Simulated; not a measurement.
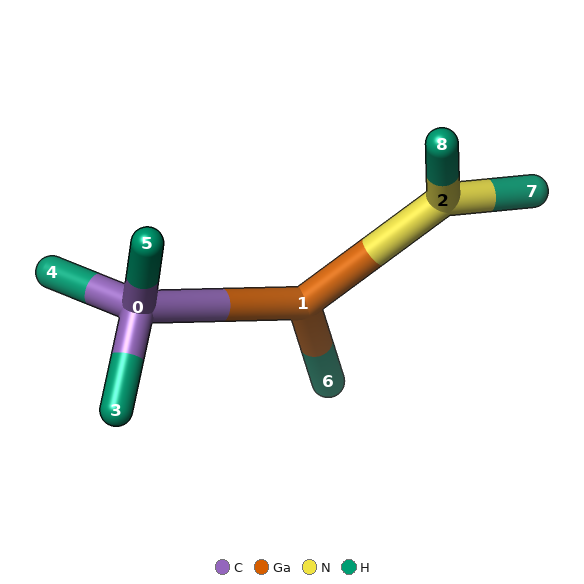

The picture shows the input geometry. Atoms are numbered from 0, in the order of the input.

Input file:

```yaml
crystal:
  periodic: [false, false, false]
  atoms:
    - {symbol: C, position_ang: [-0.279100, 0.944668, -1.124790]}
    - {symbol: Ga, position_ang: [0.513388, -0.531858, -0.104388]}
    - {symbol: N, position_ang: [-0.068180, -0.807640, 1.596756]}
    - {symbol: H, position_ang: [-0.755984, 0.568332, -2.033077]}
    - {symbol: H, position_ang: [0.493364, 1.652233, -1.435637]}
    - {symbol: H, position_ang: [-1.026297, 1.483452, -0.540124]}
    - {symbol: H, position_ang: [1.617887, -1.521304, -0.608688]}
    - {symbol: H, position_ang: [0.276534, -1.536607, 2.197701]}
    - {symbol: H, position_ang: [-0.771612, -0.251286, 2.052236]}
basis:
  gaussian: {orbitals: def2-SVP}
hamiltonian: {xc: {name: PBE}}
md: {timestep: 1 fs, n_steps: 30, ensemble: nve, temperature: 1500, initial_velocities: maxwell_boltzmann, seed: 297}
```

Command:

```sh
dft run in.yaml --threads 2 --pin off --events-out ev --progress --plain --max-ram 32768MiB --backend cpu
```

Output (its end):

```
mean field -54982.57124315 eV, -2020.5722246605 hartree, gradient 1.7e-5 eV, S^2 0.000000; 1 other end points of the search recorded, 0 dependent functions left out
the calculation of the forces begins
reference -54982.57128168 eV, -2020.5722260762 hartree; 25, 25 occupied and 65, 65 virtual orbitals, 1033 factors
md step    30: t =    30.00 fs  T =   922.5 K  F+E_penalty+E_count = -54982.57124315 eV  E_kin = 0.834723 eV  conserved = -54981.73652046 eV  (27 SCF iters)
Total energy: -54982.57128168 eV, -2020.5722260762 hartree
Atom 0 at    -0.233398     0.974816    -1.256205 Å, force     1.607249    -0.716392    -0.584106 eV/Å
Atom 1 at     0.487684    -0.494176    -0.080067 Å, force     0.314767     0.471881     0.695196 eV/Å
Atom 2 at    -0.019350    -0.979747     1.639408 Å, force     1.007191     1.008162    -3.339278 eV/Å
Atom 3 at    -1.019053     0.408108    -1.738431 Å, force    -1.462311     0.085320    -0.215778 eV/Å
Atom 4 at     0.471848     1.007049    -2.141490 Å, force     0.023902     0.266011     0.719231 eV/Å
Atom 5 at    -0.464953     2.016028    -0.952230 Å, force    -0.261765    -0.403563     0.194672 eV/Å
Atom 6 at     1.728159    -1.402716    -0.342276 Å, force     0.255610    -0.192647    -0.499137 eV/Å
Atom 7 at     0.431244    -1.729560     2.083680 Å, force     0.457842    -1.312991     1.221082 eV/Å
Atom 8 at    -0.758503    -0.478198     2.014126 Å, force    -1.942485     0.794218     1.808118 eV/Å
Dipole moment:    -0.219580     0.054017     0.067030 e Å
```

The calculation finished and met its thresholds.

Timing: the run behind this (9 atoms in its input) needed 59 s (wall time) on 2 threads (processor not recorded). The program was a development build.
